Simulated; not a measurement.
**Molecular dynamics, with input and output: BH3ClOF (part 1 of 4)**

- system: BH3ClOF
- method: RKS BHLYP/def2-SVP

It belongs to a series of runs on one base structure; here: dynamics from the highest image of the converged band. Figures and captions count atoms from 1; the log counts them from 0 in places.

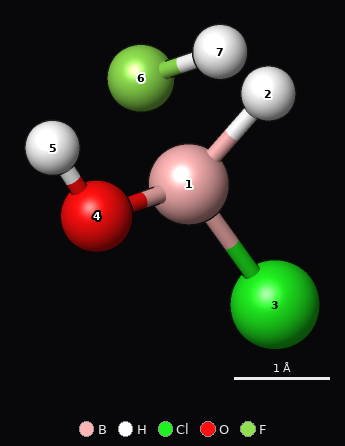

Figure 1. The structure as given in the input (ball-and-stick view, seen at a tilt; atoms are numbered from 1 in the order of the input). Bond lengths as drawn: B–Cl 1.77 Å, B–H 1.35 Å, B–O 1.34 Å, F–H 1.14 Å and H–O 0.95 Å.

Input
```yaml
crystal:
  periodic: [false, false, false]
  atoms:
    - { symbol: B, position_ang: [0.116192, 0.092391, -0.026878] }
    - { symbol: H, position_ang: [0.165351, -0.339725, 1.251489] }
    - { symbol: Cl, position_ang: [1.709309, -0.063544, -0.772435] }
    - { symbol: O, position_ang: [-0.972782, -0.284621, -0.718791] }
    - { symbol: H, position_ang: [-1.8089, -0.175582, -0.274072] }
    - { symbol: F, position_ang: [-0.068641, 1.581397, 0.628889] }
    - { symbol: H, position_ang: [0.058868, 0.686283, 1.330696] }
basis:
  gaussian: { orbitals: def2-SVP }
hamiltonian:
  xc: { name: BHLYP }
md:
  timestep: 0.5
  n_steps: 200
  ensemble: nve
  temperature: 300.0
  initial_velocities: maxwell_boltzmann
  seed: 8790
```

Hardware: 1 thread of Arm Neoverse V1, 24 GiB of memory available, shared host.

Run as:
```bash
dft run input.yaml --threads 1 --pin off --max-ram 2048MiB --backend cpu --events-out ev --progress --plain --runs-dir out
```

What the program printed
```
Engine: dft, aarch64-unknown-linux-gnu
Functional definition: BHLYP
  parameter a = 0.5
  exchange = (1 - a)*b88_x + a*exact_x
  correlation = lyp_c
785 factors; integrals over basis functions are off by at most 4.6e-4 eV
mean field evaluation 1: about -17999.0533 eV, gradient 4.3e1 eV
mean field evaluation 2: about -17998.4717 eV, gradient 4.8e1 eV
mean field evaluation 4: about -18002.2272 eV, gradient 6.6e-1 eV
mean field evaluation 8: about -18002.3104 eV, gradient 1.1e-1 eV
mean field evaluation 16: about -18002.3104 eV, gradient 3.1e-5 eV
mean field -18002.31042175 eV, -661.5727055950 hartree, gradient 3.1e-5 eV, S^2 0.000000; 0 other end points of the search recorded, 0 dependent functions left out
the calculation of the forces begins
reference -18002.31055037 eV, -661.5727103216 hartree; 21, 21 occupied and 54, 54 virtual orbitals, 785 factors
md step     0: t =     0.00 fs  T =   300.0 K  F+E_penalty+E_count = -18002.31042175 eV  E_kin = 0.193890 eV  conserved = -18002.11653175 eV  (26 SCF iters)
these checks for a lower state are left out or cut short: starts, cluster_reference, orbital_swaps, neighbouring_geometries, increment
785 factors; integrals over basis functions are off by at most 4.6e-4 eV
mean field -18002.30657319 eV, -661.5725641630 hartree, gradient 1.5e-5 eV, S^2 0.000000; 0 other end points of the search recorded, 0 dependent functions left out
the calculation of the forces begins
reference -18002.30670190 eV, -661.5725688932 hartree; 21, 21 occupied and 54, 54 virtual orbitals, 785 factors
md step     1: t =     0.50 fs  T =   294.2 K  F+E_penalty+E_count = -18002.30657319 eV  E_kin = 0.190162 eV  conserved = -18002.11641164 eV  (33 SCF iters)
[... from here on the SCF iterations and repeated set-up lines of each step are left out, up to the last step ...]
md step     2: t =     1.00 fs  T =   281.5 K  F+E_penalty+E_count = -18002.29794401 eV  E_kin = 0.181959 eV  conserved = -18002.11598489 eV  (33 SCF iters)
md step     3: t =     1.50 fs  T =   272.0 K  F+E_penalty+E_count = -18002.29125087 eV  E_kin = 0.175768 eV  conserved = -18002.11548248 eV  (33 SCF iters)
md step     4: t =     2.00 fs  T =   276.9 K  F+E_penalty+E_count = -18002.29421321 eV  E_kin = 0.178973 eV  conserved = -18002.11523974 eV  (33 SCF iters)
md step     5: t =     2.50 fs  T =   302.0 K  F+E_penalty+E_count = -18002.31058735 eV  E_kin = 0.195183 eV  conserved = -18002.11540447 eV  (32 SCF iters)
md step     6: t =     3.00 fs  T =   343.8 K  F+E_penalty+E_count = -18002.33801963 eV  E_kin = 0.222225 eV  conserved = -18002.11579444 eV  (32 SCF iters)
md step     7: t =     3.50 fs  T =   394.0 K  F+E_penalty+E_count = -18002.37071582 eV  E_kin = 0.254631 eV  conserved = -18002.11608453 eV  (32 SCF iters)
md step     8: t =     4.00 fs  T =   445.9 K  F+E_penalty+E_count = -18002.40430215 eV  E_kin = 0.288213 eV  conserved = -18002.11608878 eV  (32 SCF iters)
md step     9: t =     4.50 fs  T =   499.7 K  F+E_penalty+E_count = -18002.43878687 eV  E_kin = 0.322938 eV  conserved = -18002.11584878 eV  (32 SCF iters)
md step    10: t =     5.00 fs  T =   561.1 K  F+E_penalty+E_count = -18002.47815197 eV  E_kin = 0.362623 eV  conserved = -18002.11552920 eV  (32 SCF iters)
md step    11: t =     5.50 fs  T =   638.5 K  F+E_penalty+E_count = -18002.52793812 eV  E_kin = 0.412653 eV  conserved = -18002.11528555 eV  (32 SCF iters)
md step    12: t =     6.00 fs  T =   739.0 K  F+E_penalty+E_count = -18002.59279484 eV  E_kin = 0.477598 eV  conserved = -18002.11519728 eV  (32 SCF iters)
md step    13: t =     6.50 fs  T =   866.2 K  F+E_penalty+E_count = -18002.67508709 eV  E_kin = 0.559817 eV  conserved = -18002.11527058 eV  (32 SCF iters)
md step    14: t =     7.00 fs  T =  1019.8 K  F+E_penalty+E_count = -18002.77460186 eV  E_kin = 0.659122 eV  conserved = -18002.11547938 eV  (32 SCF iters)
md step    15: t =     7.50 fs  T =  1196.1 K  F+E_penalty+E_count = -18002.88881611 eV  E_kin = 0.773019 eV  conserved = -18002.11579664 eV  (32 SCF iters)
md step    16: t =     8.00 fs  T =  1388.1 K  F+E_penalty+E_count = -18003.01332447 eV  E_kin = 0.897153 eV  conserved = -18002.11617173 eV  (27 SCF iters)
md step    17: t =     8.50 fs  T =  1587.9 K  F+E_penalty+E_count = -18003.14274725 eV  E_kin = 1.026264 eV  conserved = -18002.11648281 eV  (32 SCF iters)
md step    18: t =     9.00 fs  T =  1788.8 K  F+E_penalty+E_count = -18003.27267338 eV  E_kin = 1.156095 eV  conserved = -18002.11657793 eV  (32 SCF iters)
md step    19: t =     9.50 fs  T =  1988.9 K  F+E_penalty+E_count = -18003.40186277 eV  E_kin = 1.285418 eV  conserved = -18002.11644459 eV  (32 SCF iters)
md step    20: t =    10.00 fs  T =  2191.0 K  F+E_penalty+E_count = -18003.53232968 eV  E_kin = 1.416033 eV  conserved = -18002.11629705 eV  (31 SCF iters)
md step    21: t =    10.50 fs  T =  2398.0 K  F+E_penalty+E_count = -18003.66620367 eV  E_kin = 1.549802 eV  conserved = -18002.11640162 eV  (32 SCF iters)
md step    22: t =    11.00 fs  T =  2607.3 K  F+E_penalty+E_count = -18003.80192616 eV  E_kin = 1.685120 eV  conserved = -18002.11680663 eV  (32 SCF iters)
md step    23: t =    11.50 fs  T =  2810.1 K  F+E_penalty+E_count = -18003.93352071 eV  E_kin = 1.816195 eV  conserved = -18002.11732542 eV  (31 SCF iters)
md step    24: t =    12.00 fs  T =  2994.8 K  F+E_penalty+E_count = -18004.05327513 eV  E_kin = 1.935528 eV  conserved = -18002.11774700 eV  (31 SCF iters)
md step    25: t =    12.50 fs  T =  3151.7 K  F+E_penalty+E_count = -18004.15491566 eV  E_kin = 2.036926 eV  conserved = -18002.11798994 eV  (31 SCF iters)
md step    26: t =    13.00 fs  T =  3275.5 K  F+E_penalty+E_count = -18004.23501176 eV  E_kin = 2.116942 eV  conserved = -18002.11806963 eV  (31 SCF iters)
md step    27: t =    13.50 fs  T =  3365.1 K  F+E_penalty+E_count = -18004.29289594 eV  E_kin = 2.174890 eV  conserved = -18002.11800581 eV  (32 SCF iters)
md step    28: t =    14.00 fs  T =  3423.3 K  F+E_penalty+E_count = -18004.33032030 eV  E_kin = 2.212506 eV  conserved = -18002.11781406 eV  (32 SCF iters)
md step    29: t =    14.50 fs  T =  3455.8 K  F+E_penalty+E_count = -18004.35102860 eV  E_kin = 2.233461 eV  conserved = -18002.11756797 eV  (32 SCF iters)
md step    30: t =    15.00 fs  T =  3469.0 K  F+E_penalty+E_count = -18004.35943185 eV  E_kin = 2.242012 eV  conserved = -18002.11742000 eV  (32 SCF iters)
md step    31: t =    15.50 fs  T =  3467.2 K  F+E_penalty+E_count = -18004.35829149 eV  E_kin = 2.240820 eV  conserved = -18002.11747130 eV  (32 SCF iters)
md step    32: t =    16.00 fs  T =  3450.0 K  F+E_penalty+E_count = -18004.34733073 eV  E_kin = 2.229718 eV  conserved = -18002.11761295 eV  (32 SCF iters)
md step    33: t =    16.50 fs  T =  3415.5 K  F+E_penalty+E_count = -18004.32498369 eV  E_kin = 2.207430 eV  conserved = -18002.11755332 eV  (32 SCF iters)
md step    34: t =    17.00 fs  T =  3366.4 K  F+E_penalty+E_count = -18004.29275891 eV  E_kin = 2.175705 eV  conserved = -18002.11705407 eV  (26 SCF iters)
md step    35: t =    17.50 fs  T =  3315.1 K  F+E_penalty+E_count = -18004.25873088 eV  E_kin = 2.142567 eV  conserved = -18002.11616397 eV  (32 SCF iters)
md step    36: t =    18.00 fs  T =  3282.5 K  F+E_penalty+E_count = -18004.23673678 eV  E_kin = 2.121489 eV  conserved = -18002.11524784 eV  (32 SCF iters)
md step    37: t =    18.50 fs  T =  3289.5 K  F+E_penalty+E_count = -18004.24080293 eV  E_kin = 2.126010 eV  conserved = -18002.11479281 eV  (32 SCF iters)
md step    38: t =    19.00 fs  T =  3346.4 K  F+E_penalty+E_count = -18004.27783173 eV  E_kin = 2.162758 eV  conserved = -18002.11507356 eV  (31 SCF iters)
md step    39: t =    19.50 fs  T =  3446.6 K  F+E_penalty+E_count = -18004.34348542 eV  E_kin = 2.227533 eV  conserved = -18002.11595229 eV  (31 SCF iters)
md step    40: t =    20.00 fs  T =  3569.7 K  F+E_penalty+E_count = -18004.42412140 eV  E_kin = 2.307104 eV  conserved = -18002.11701785 eV  (31 SCF iters)
md step    41: t =    20.50 fs  T =  3690.4 K  F+E_penalty+E_count = -18004.50294643 eV  E_kin = 2.385080 eV  conserved = -18002.11786593 eV  (32 SCF iters)
md step    42: t =    21.00 fs  T =  3787.8 K  F+E_penalty+E_count = -18004.56632802 eV  E_kin = 2.448070 eV  conserved = -18002.11825773 eV  (33 SCF iters)
md step    43: t =    21.50 fs  T =  3851.7 K  F+E_penalty+E_count = -18004.60753730 eV  E_kin = 2.489354 eV  conserved = -18002.11818374 eV  (32 SCF iters)
md step    44: t =    22.00 fs  T =  3882.2 K  F+E_penalty+E_count = -18004.62693707 eV  E_kin = 2.509092 eV  conserved = -18002.11784529 eV  (32 SCF iters)
md step    45: t =    22.50 fs  T =  3885.8 K  F+E_penalty+E_count = -18004.62895860 eV  E_kin = 2.511423 eV  conserved = -18002.11753592 eV  (32 SCF iters)
md step    46: t =    23.00 fs  T =  3868.4 K  F+E_penalty+E_count = -18004.61762503 eV  E_kin = 2.500152 eV  conserved = -18002.11747337 eV  (33 SCF iters)
md step    47: t =    23.50 fs  T =  3830.5 K  F+E_penalty+E_count = -18004.59327974 eV  E_kin = 2.475622 eV  conserved = -18002.11765789 eV  (32 SCF iters)
md step    48: t =    24.00 fs  T =  3767.2 K  F+E_penalty+E_count = -18004.55264054 eV  E_kin = 2.434754 eV  conserved = -18002.11788699 eV  (32 SCF iters)
md step    49: t =    24.50 fs  T =  3673.2 K  F+E_penalty+E_count = -18004.49188100 eV  E_kin = 2.373961 eV  conserved = -18002.11791989 eV  (32 SCF iters)
md step    50: t =    25.00 fs  T =  3547.5 K  F+E_penalty+E_count = -18004.41035529 eV  E_kin = 2.292745 eV  conserved = -18002.11760985 eV  (31 SCF iters)
md step    51: t =    25.50 fs  T =  3397.7 K  F+E_penalty+E_count = -18004.31290827 eV  E_kin = 2.195954 eV  conserved = -18002.11695442 eV  (27 SCF iters)
md step    52: t =    26.00 fs  T =  3239.5 K  F+E_penalty+E_count = -18004.20981853 eV  E_kin = 2.093686 eV  conserved = -18002.11613248 eV  (32 SCF iters)
md step    53: t =    26.50 fs  T =  3091.9 K  F+E_penalty+E_count = -18004.11381470 eV  E_kin = 1.998319 eV  conserved = -18002.11549571 eV  (33 SCF iters)
md step    54: t =    27.00 fs  T =  2969.6 K  F+E_penalty+E_count = -18004.03460850 eV  E_kin = 1.919236 eV  conserved = -18002.11537249 eV  (32 SCF iters)
md step    55: t =    27.50 fs  T =  2875.2 K  F+E_penalty+E_count = -18003.97399976 eV  E_kin = 1.858218 eV  conserved = -18002.11578133 eV  (33 SCF iters)
md step    56: t =    28.00 fs  T =  2799.5 K  F+E_penalty+E_count = -18003.92568876 eV  E_kin = 1.809323 eV  conserved = -18002.11636601 eV  (33 SCF iters)
md step    57: t =    28.50 fs  T =  2729.3 K  F+E_penalty+E_count = -18003.88060626 eV  E_kin = 1.763931 eV  conserved = -18002.11667571 eV  (33 SCF iters)
md step    58: t =    29.00 fs  T =  2657.0 K  F+E_penalty+E_count = -18003.83370164 eV  E_kin = 1.717196 eV  conserved = -18002.11650580 eV  (33 SCF iters)
md step    59: t =    29.50 fs  T =  2585.7 K  F+E_penalty+E_count = -18003.78715090 eV  E_kin = 1.671144 eV  conserved = -18002.11600685 eV  (33 SCF iters)
md step    60: t =    30.00 fs  T =  2526.2 K  F+E_penalty+E_count = -18003.74822576 eV  E_kin = 1.632695 eV  conserved = -18002.11553035 eV  (33 SCF iters)
md step    61: t =    30.50 fs  T =  2489.2 K  F+E_penalty+E_count = -18003.72408763 eV  E_kin = 1.608741 eV  conserved = -18002.11534707 eV  (26 SCF iters)
md step    62: t =    31.00 fs  T =  2479.0 K  F+E_penalty+E_count = -18003.71766479 eV  E_kin = 1.602188 eV  conserved = -18002.11547681 eV  (25 SCF iters)
md step    63: t =    31.50 fs  T =  2493.3 K  F+E_penalty+E_count = -18003.72716133 eV  E_kin = 1.611399 eV  conserved = -18002.11576262 eV  (25 SCF iters)
md step    64: t =    32.00 fs  T =  2525.5 K  F+E_penalty+E_count = -18003.74827025 eV  E_kin = 1.632221 eV  conserved = -18002.11604960 eV  (33 SCF iters)
md step    65: t =    32.50 fs  T =  2568.9 K  F+E_penalty+E_count = -18003.77656369 eV  E_kin = 1.660304 eV  conserved = -18002.11626013 eV  (33 SCF iters)
md step    66: t =    33.00 fs  T =  2618.7 K  F+E_penalty+E_count = -18003.80883617 eV  E_kin = 1.692482 eV  conserved = -18002.11635392 eV  (33 SCF iters)
md step    67: t =    33.50 fs  T =  2673.0 K  F+E_penalty+E_count = -18003.84382099 eV  E_kin = 1.727528 eV  conserved = -18002.11629265 eV  (33 SCF iters)
md step    68: t =    34.00 fs  T =  2733.4 K  F+E_penalty+E_count = -18003.88268530 eV  E_kin = 1.766593 eV  conserved = -18002.11609217 eV  (33 SCF iters)
md step    69: t =    34.50 fs  T =  2804.7 K  F+E_penalty+E_count = -18003.92858148 eV  E_kin = 1.812679 eV  conserved = -18002.11590240 eV  (26 SCF iters)
md step    70: t =    35.00 fs  T =  2890.8 K  F+E_penalty+E_count = -18003.98428271 eV  E_kin = 1.868327 eV  conserved = -18002.11595527 eV  (33 SCF iters)
md step    71: t =    35.50 fs  T =  2990.0 K  F+E_penalty+E_count = -18004.04879895 eV  E_kin = 1.932447 eV  conserved = -18002.11635230 eV  (33 SCF iters)
md step    72: t =    36.00 fs  T =  3093.2 K  F+E_penalty+E_count = -18004.11604584 eV  E_kin = 1.999137 eV  conserved = -18002.11690928 eV  (31 SCF iters)
md step    73: t =    36.50 fs  T =  3187.8 K  F+E_penalty+E_count = -18004.17760607 eV  E_kin = 2.060297 eV  conserved = -18002.11730877 eV  (33 SCF iters)
md step    74: t =    37.00 fs  T =  3264.7 K  F+E_penalty+E_count = -18004.22737212 eV  E_kin = 2.109964 eV  conserved = -18002.11740774 eV  (32 SCF iters)
md step    75: t =    37.50 fs  T =  3321.1 K  F+E_penalty+E_count = -18004.26373777 eV  E_kin = 2.146412 eV  conserved = -18002.11732555 eV  (32 SCF iters)
md step    76: t =    38.00 fs  T =  3358.8 K  F+E_penalty+E_count = -18004.28803329 eV  E_kin = 2.170795 eV  conserved = -18002.11723804 eV  (32 SCF iters)
md step    77: t =    38.50 fs  T =  3380.5 K  F+E_penalty+E_count = -18004.30201391 eV  E_kin = 2.184837 eV  conserved = -18002.11717655 eV  (31 SCF iters)
md step    78: t =    39.00 fs  T =  3388.8 K  F+E_penalty+E_count = -18004.30724323 eV  E_kin = 2.190181 eV  conserved = -18002.11706267 eV  (32 SCF iters)
md step    79: t =    39.50 fs  T =  3387.3 K  F+E_penalty+E_count = -18004.30603781 eV  E_kin = 2.189182 eV  conserved = -18002.11685603 eV  (33 SCF iters)
md step    80: t =    40.00 fs  T =  3381.3 K  F+E_penalty+E_count = -18004.30195848 eV  E_kin = 2.185348 eV  conserved = -18002.11661096 eV  (32 SCF iters)
md step    81: t =    40.50 fs  T =  3377.0 K  F+E_penalty+E_count = -18004.29898388 eV  E_kin = 2.182564 eV  conserved = -18002.11641973 eV  (32 SCF iters)
md step    82: t =    41.00 fs  T =  3378.9 K  F+E_penalty+E_count = -18004.30014563 eV  E_kin = 2.183815 eV  conserved = -18002.11633085 eV  (32 SCF iters)
md step    83: t =    41.50 fs  T =  3389.3 K  F+E_penalty+E_count = -18004.30683018 eV  E_kin = 2.190519 eV  conserved = -18002.11631079 eV  (31 SCF iters)
md step    84: t =    42.00 fs  T =  3408.7 K  F+E_penalty+E_count = -18004.31931895 eV  E_kin = 2.203047 eV  conserved = -18002.11627213 eV  (32 SCF iters)
md step    85: t =    42.50 fs  T =  3438.0 K  F+E_penalty+E_count = -18004.33810814 eV  E_kin = 2.221948 eV  conserved = -18002.11616034 eV  (32 SCF iters)
md step    86: t =    43.00 fs  T =  3479.3 K  F+E_penalty+E_count = -18004.36470315 eV  E_kin = 2.248666 eV  conserved = -18002.11603718 eV  (26 SCF iters)
md step    87: t =    43.50 fs  T =  3535.0 K  F+E_penalty+E_count = -18004.40070215 eV  E_kin = 2.284642 eV  conserved = -18002.11606056 eV  (32 SCF iters)
md step    88: t =    44.00 fs  T =  3603.8 K  F+E_penalty+E_count = -18004.44550994 eV  E_kin = 2.329164 eV  conserved = -18002.11634601 eV  (32 SCF iters)
md step    89: t =    44.50 fs  T =  3679.1 K  F+E_penalty+E_count = -18004.49464260 eV  E_kin = 2.377781 eV  conserved = -18002.11686111 eV  (31 SCF iters)
md step    90: t =    45.00 fs  T =  3748.6 K  F+E_penalty+E_count = -18004.54016182 eV  E_kin = 2.422713 eV  conserved = -18002.11744914 eV  (32 SCF iters)
md step    91: t =    45.50 fs  T =  3798.7 K  F+E_penalty+E_count = -18004.57302228 eV  E_kin = 2.455117 eV  conserved = -18002.11790499 eV  (31 SCF iters)
md step    92: t =    46.00 fs  T =  3818.9 K  F+E_penalty+E_count = -18004.58622853 eV  E_kin = 2.468178 eV  conserved = -18002.11805073 eV  (33 SCF iters)
md step    93: t =    46.50 fs  T =  3805.9 K  F+E_penalty+E_count = -18004.57755717 eV  E_kin = 2.459732 eV  conserved = -18002.11782545 eV  (32 SCF iters)
md step    94: t =    47.00 fs  T =  3764.7 K  F+E_penalty+E_count = -18004.55047621 eV  E_kin = 2.433145 eV  conserved = -18002.11733135 eV  (32 SCF iters)
md step    95: t =    47.50 fs  T =  3706.9 K  F+E_penalty+E_count = -18004.51257778 eV  E_kin = 2.395795 eV  conserved = -18002.11678237 eV  (33 SCF iters)
md step    96: t =    48.00 fs  T =  3645.2 K  F+E_penalty+E_count = -18004.47227321 eV  E_kin = 2.355873 eV  conserved = -18002.11639979 eV  (33 SCF iters)
md step    97: t =    48.50 fs  T =  3588.2 K  F+E_penalty+E_count = -18004.43534621 eV  E_kin = 2.319023 eV  conserved = -18002.11632319 eV  (32 SCF iters)
md step    98: t =    49.00 fs  T =  3537.4 K  F+E_penalty+E_count = -18004.40278020 eV  E_kin = 2.286219 eV  conserved = -18002.11656128 eV  (33 SCF iters)
md step    99: t =    49.50 fs  T =  3487.1 K  F+E_penalty+E_count = -18004.37068618 eV  E_kin = 2.253713 eV  conserved = -18002.11697360 eV  (33 SCF iters)
md step   100: t =    50.00 fs  T =  3427.7 K  F+E_penalty+E_count = -18004.33259884 eV  E_kin = 2.215304 eV  conserved = -18002.11729514 eV  (32 SCF iters)
md step   101: t =    50.50 fs  T =  3351.9 K  F+E_penalty+E_count = -18004.28361562 eV  E_kin = 2.166363 eV  conserved = -18002.11725213 eV  (32 SCF iters)
md step   102: t =    51.00 fs  T =  3261.2 K  F+E_penalty+E_count = -18004.22448924 eV  E_kin = 2.107723 eV  conserved = -18002.11676590 eV  (33 SCF iters)
md step   103: t =    51.50 fs  T =  3166.5 K  F+E_penalty+E_count = -18004.16259368 eV  E_kin = 2.046484 eV  conserved = -18002.11611005 eV  (27 SCF iters)
md step   104: t =    52.00 fs  T =  3082.0 K  F+E_penalty+E_count = -18004.10768216 eV  E_kin = 1.991912 eV  conserved = -18002.11577053 eV  (33 SCF iters)
md step   105: t =    52.50 fs  T =  3015.1 K  F+E_penalty+E_count = -18004.06468897 eV  E_kin = 1.948665 eV  conserved = -18002.11602405 eV  (33 SCF iters)
md step   106: t =    53.00 fs  T =  2960.0 K  F+E_penalty+E_count = -18004.02972194 eV  E_kin = 1.913068 eV  conserved = -18002.11665370 eV  (33 SCF iters)
md step   107: t =    53.50 fs  T =  2902.8 K  F+E_penalty+E_count = -18003.99322522 eV  E_kin = 1.876067 eV  conserved = -18002.11715779 eV  (34 SCF iters)
```

The BHLYP/def2-SVP dynamics run behind this (7 atoms in its input) needed 7.5 min of wall time on one thread of Arm Neoverse V1. The machine was shared, and the program was a development build.
